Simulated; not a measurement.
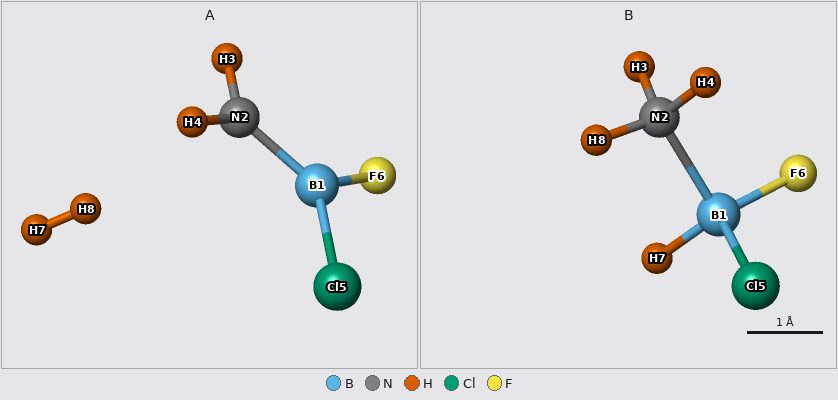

The two relaxed end points of a path for BNH₄ClF, made up at the start of BNH2ClF and H₂. Style: ball-and-stick. Shown at a tilt.

The calculation used RKS PBE-D4/def2-SVP.

Settings: 5 movable images; climbing image; force threshold 0.05 eV/Å; iteration limit 60.

Start:
```xyz
8

B    -0.0522    0.6896    0.1773
N    -0.0030    0.2470    1.5068
H    -0.8469    0.0260    2.0358
H     0.8686    0.1435    2.0231
Cl    1.4371    1.0840   -0.7110
F    -1.2278    0.8225   -0.4520
H     0.5013   -3.1417    1.2198
H     0.3620   -2.3848    1.2006
```

End:
```xyz
8

B    -0.0451   -0.3799    0.0623
N     0.1663   -0.3402    1.7074
H    -0.7053   -0.5738    2.2075
H     0.4686    0.6070    1.9872
Cl    1.6023    0.2259   -0.5643
F    -1.0813    0.5031   -0.1721
H    -0.2688   -1.5540   -0.2196
H     0.9023   -1.0019    1.9920
```

Q: Predict the minimum-energy path and its barrier.

A: Forward barrier 35.9 kcal/mol, backward barrier 35.7 kcal/mol, with image 3 at the top; the reaction energy is +0.2 kcal/mol. Breaking: H7–H8 (0.77 → 1.03 at the top → 2.56 Å). Forming: B1–H7 (4.01 → 1.44 at the top → 1.23 Å), N2–H8 (2.67 → 1.39 at the top → 1.03 Å). The band is converged. At the top, the vibrational analysis gives one imaginary mode (1250i cm⁻¹), as a transition state must have.

Energies of the converged images:

| image | path (Å) | E (kcal/mol) |
| --- | --- | --- |
| 0 | 0.00 | 0.0 |
| 1 | 1.02 | 0.3 |
| 2 | 2.05 | 3.7 |
| 3 | 3.07 | 35.9 |
| 4 | 3.77 | 8.1 |
| 5 | 4.48 | 0.8 |
| 6 | 5.18 | 0.2 |

The geometry at the top of the path:

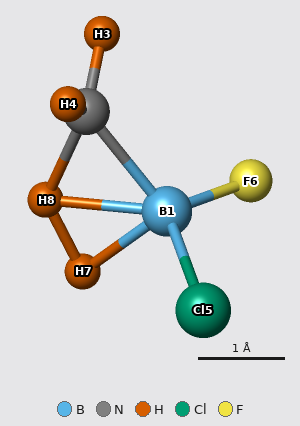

Limits of the set-up: the start holds two separate molecules, 2.7 Å apart at their closest, whose relative position is a soft coordinate.

Wall times: PBE-D4/def2-SVP vibrational analysis, 56 s; PBE-D4/def2-SVP path search (8 atoms), 2.7 min. They ran on one thread of Arm Neoverse V2. Launch command: `dft run input.yaml --threads 1 --pin off --max-ram 2048MiB --backend cpu --events-out ev --progress --plain --runs-dir out`. The times give a sense of scale, and aren't a controlled comparison. The hosts were shared with other jobs. The program was a development build.
